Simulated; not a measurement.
# Bands of blue phosphorene bilayer along high-symmetry lines

Blue phosphorene bilayer, with a = 3.221 Å in the plane. The plot shows bands calculated with the LDA functional (a plane-wave cutoff of 420 eV and 18 × 18 × 1 k-points). Zero is the top of the valence band.

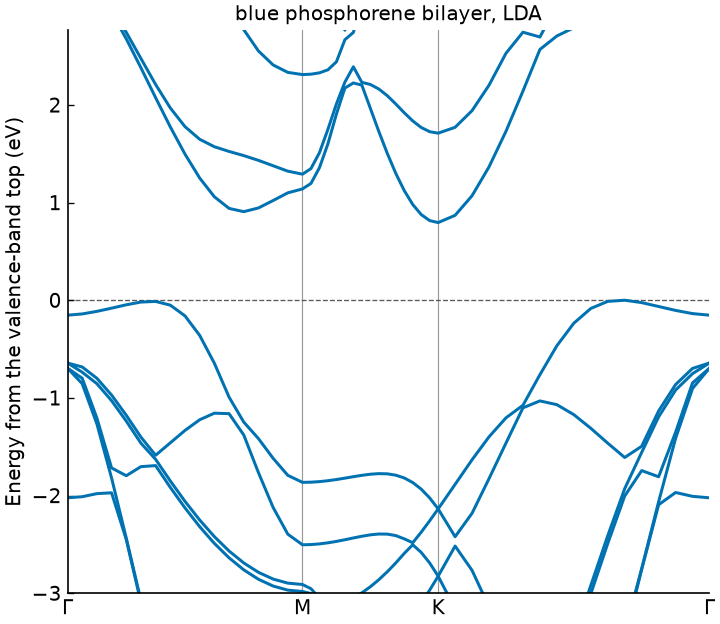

**Where on the path is the highest filled state?** Between Γ and K (about 31 % of the way from Γ). Another maximum, between Γ and M (about 38 % of the way from Γ), lies only 12 meV lower.

**Where is the bottom of the conduction band?** At K.

**Is the gap on this path direct, and how large is it?** Indirect, 0.80 eV; the smallest vertical gap is 1.61 eV.

Gaps from LDA tend to fall short of measured ones, often by a third or more.

Measured cost: 48 s on 2 threads of Arm Neoverse N1, shared host (SCF, bands and DOS, LDA, P, 4 atoms, k-mesh 18×18×1, cutoff 420 eV).
